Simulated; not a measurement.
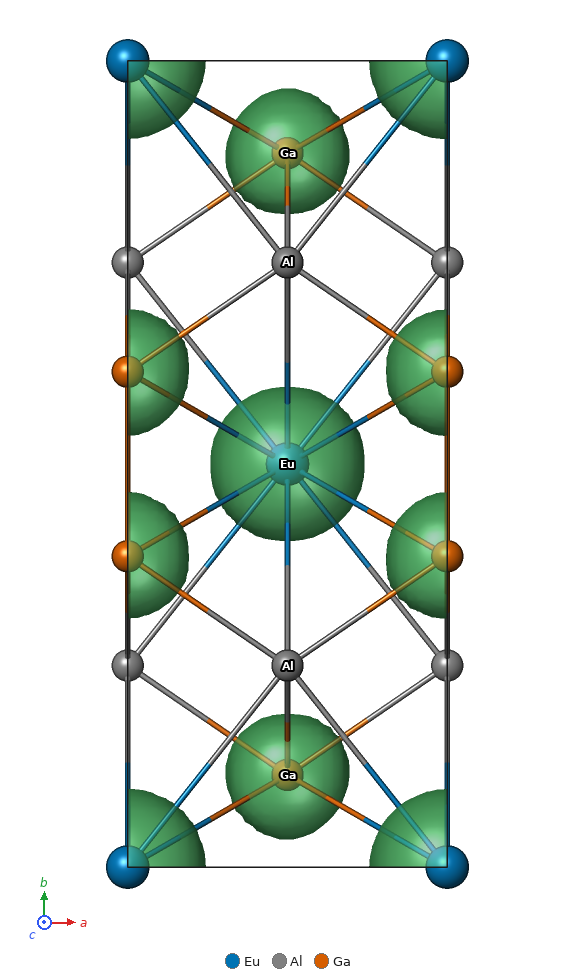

Figure. EuAl₂Ga₂. Isosurface of the valence pseudo-density at 0.6 e/Å³ (green), seen along the c axis. Sticks mark near contacts.

Space group I4/mmm; a generated structure, not necessarily the stable one; Hubbard U of 8 eV on Eu f only; spin-polarised.

Level of theory: DFT PBEsol+U, scalar-relativistic, plane waves, PAW.

In a PAW calculation such maps are meaningful between the atoms, not at the nuclei.

Input

```
crystal:
  lattice:
    - [8.6602, 0.0, 0.0]
    - [0.0, 4.3301, 0.0]
    - [0.0, 0.0, 10.9253]
  atoms:
    - { symbol: Eu, position: [0.0, 0.0, 0.0], spin: 7.0 }
    - { symbol: Eu, position: [0.5, 0.0, 0.0], spin: -7.0 }
    - { symbol: Eu, position: [0.25, 0.5, 0.5], spin: 7.0 }
    - { symbol: Eu, position: [0.75, 0.5, 0.5], spin: -7.0 }
    - { symbol: Al, position: [0.0, 0.5, 0.25] }
    - { symbol: Al, position: [0.5, 0.5, 0.25] }
    - { symbol: Al, position: [0.25, 0.0, 0.25] }
    - { symbol: Al, position: [0.75, 0.0, 0.25] }
    - { symbol: Al, position: [0.25, 0.0, 0.75] }
    - { symbol: Al, position: [0.75, 0.0, 0.75] }
    - { symbol: Al, position: [0.0, 0.5, 0.75] }
    - { symbol: Al, position: [0.5, 0.5, 0.75] }
    - { symbol: Ga, position: [0.0, 0.0, 0.385578105] }
    - { symbol: Ga, position: [0.5, 0.0, 0.385578105] }
    - { symbol: Ga, position: [0.0, 0.0, 0.614421895] }
    - { symbol: Ga, position: [0.5, 0.0, 0.614421895] }
    - { symbol: Ga, position: [0.25, 0.5, 0.885578105] }
    - { symbol: Ga, position: [0.75, 0.5, 0.885578105] }
    - { symbol: Ga, position: [0.25, 0.5, 0.114421895] }
    - { symbol: Ga, position: [0.75, 0.5, 0.114421895] }
magnetization:
  spin_polarized: true
scf:
  occupations: { method: gaussian, width: 0.05 }
  convergence: { dr2_threshold: 1.0e-09 }
output:
  eigenvalues: true
  populations: true
  write_density: true
  write_potential: true
  elf: true
  volumetric_format: npy
hamiltonian:
  xc: pbesol
  hubbard: [{ species: Eu, l: f, u_eff: 8 }]
kpoints:
  mp_grid: { grid: [8, 16, 6] }
```

Launched as:

```sh
dft run input.yaml --threads 8 --pin off --max-ram 32768MiB --backend cpu --events-out ev --progress --plain --runs-dir out
```

Below, planes, directions and counts refer to the cell of the magnetic structure (a = 4.33 Å, b = 10.93 Å, c = 8.66 Å, α = 90.00°, β = 90.00°, γ = 90.00°).

Which contacts does the surface bridge?

At this value the density breaks into separate islands; it holds about 65 % of the electrons treated as valence (semicore included). It bridges none of the near contacts. It is pinched off along the shortest Ga–Ga (2.50 Å), Al–Ga (2.62 Å), Eu–Ga (3.31 Å) and Eu–Al (3.49 Å) contacts. On the grid the lowest density along these lines, outside the cores, is 0.36 e/Å³ (Ga–Ga, 2.50 Å), 0.26 e/Å³ (Al–Ga, 2.62 Å), 0.11 e/Å³ (Eu–Ga, 3.31 Å) and 0.09 e/Å³ (Eu–Al, 3.49 Å).

Does the calculation give a band gap?

It is gapless in this calculation (a metal or semimetal).

Time and hardware: the PBEsol+U single point behind this (20 atoms in its input) took 10 min of wall time on 8 threads of Intel Xeon Platinum 8259CL (Skylake/Cascade Lake), with a peak memory of 15 GiB. The host was shared with other jobs. The program was a development build.
